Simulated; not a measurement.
# BHOSi: what the fields show

Input file:

```
crystal:
  periodic: [false, false, false]
  atoms:
    - {symbol: B, position_ang: [1.167791, -0.781400, 1.502543]}
    - {symbol: Si, position_ang: [0.845270, -0.159526, -0.313284]}
    - {symbol: O, position_ang: [-0.738261, 0.029464, -0.721134]}
    - {symbol: H, position_ang: [-1.230174, 0.745508, -0.309861]}
basis:
  gaussian: {orbitals: def2-TZVPP}
hamiltonian: {xc: pbe0, dispersion: d4}
output: {orbitals: {seedname: orbitals}}
```

Run with:

```sh
dft run in.yaml --threads 2 --pin off --events-out ev --progress --plain --max-ram 4352MiB
```

Geometry: PBE0-D4/def2-TZVP.

Method: RKS PBE0-D4/def2-TZVPP.

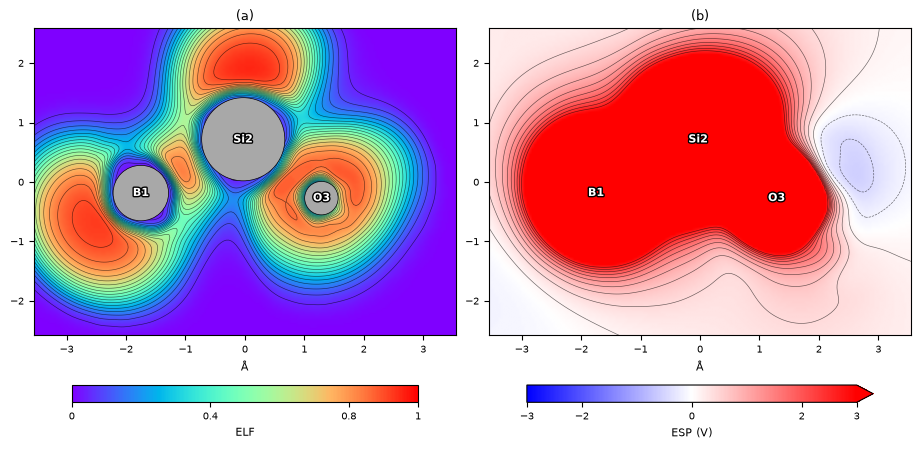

Figure 1. (a) ELF; (b) electrostatic potential on the plane of atoms B1, Si2 and O3. Grey discs cover the atomic cores in the ELF map.

### Interpret the plot.

The section cuts through B, Si and O sites.
Si–O (1.65 Å): the ELF peaks at about 0.90 between the atoms (a shared but strongly polarised pair).
Si–B (1.95 Å): the ELF peaks at about 0.85 between the atoms (a shared electron pair).
The ELF also peaks beside B1, O3 and Si2, away from the bonds: lone-pair regions.
In this plane, outside the dense part of the molecule, the potential is most negative (−0.6 V) near O3.

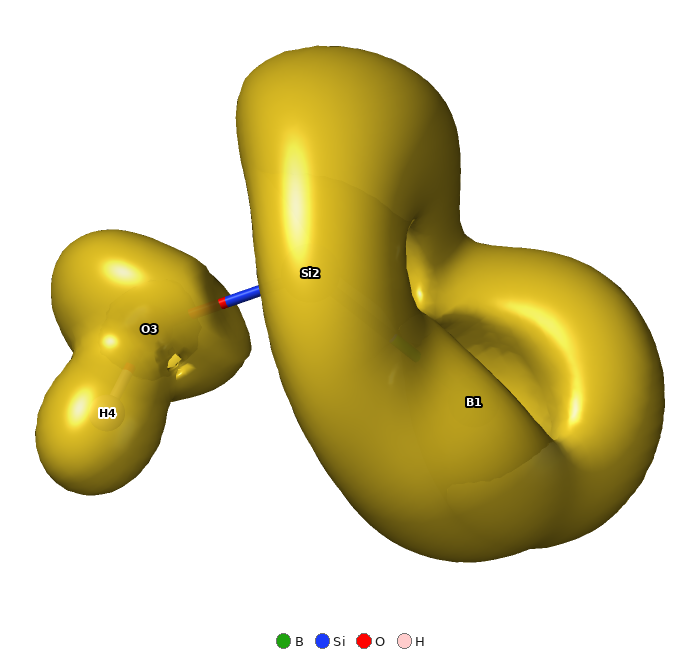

Figure 2. Isosurface of the ELF at 0.75 (yellow), seen across its widest extent. Only the valence region is drawn (cores and ρ < 0.01 e/Å³ removed).

### What do the ELF domains correspond to?

The ELF exceeds this value in one joined region spread over several atoms (B, Si), in which their bonds and any lone pairs are merged and one joined region spread over several atoms (H, O), in which their bonds and any lone pairs are merged.

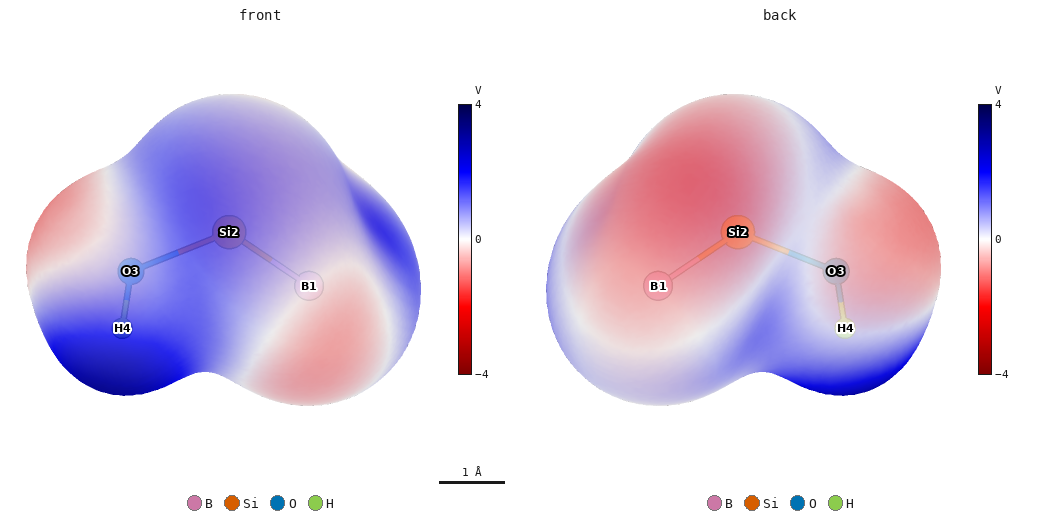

Figure 3. The electrostatic potential painted on the density surface at 0.002 e/bohr³, seen from the front and from behind; red is negative and blue positive.

### Describe the electrostatic potential map.

The most negative region (about −1.3 V) lies over Si2, the most positive (about +3.1 V) over H4.

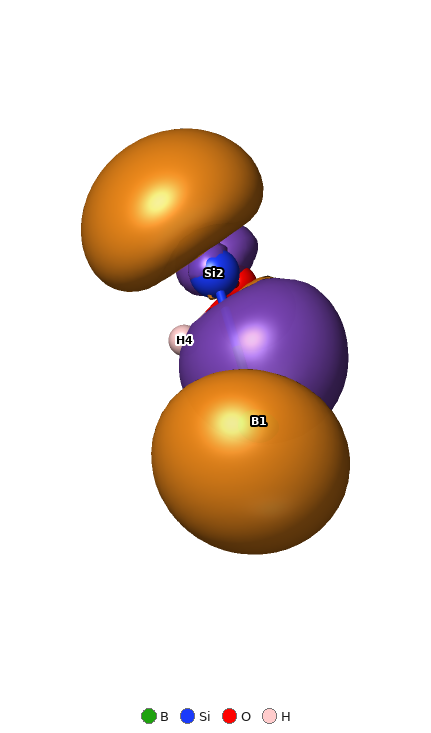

Figure 4. The LUMO at ±0.15 Å⁻³ᐟ² (orange and purple are the two phases), seen at an oblique angle.

### Where does this orbital lie, and at what energy?

It lies mainly on B1 (about 55 %), Si2 (about 40 %) and O3 (about 5 %). Its energy is −3.87 eV.

Run time: the PBE0-D4/def2-TZVPP run behind this (4 atoms in its input) took 1.8 s of wall time on 2 threads of Arm Neoverse V2. The host was shared, and the program was a development build.
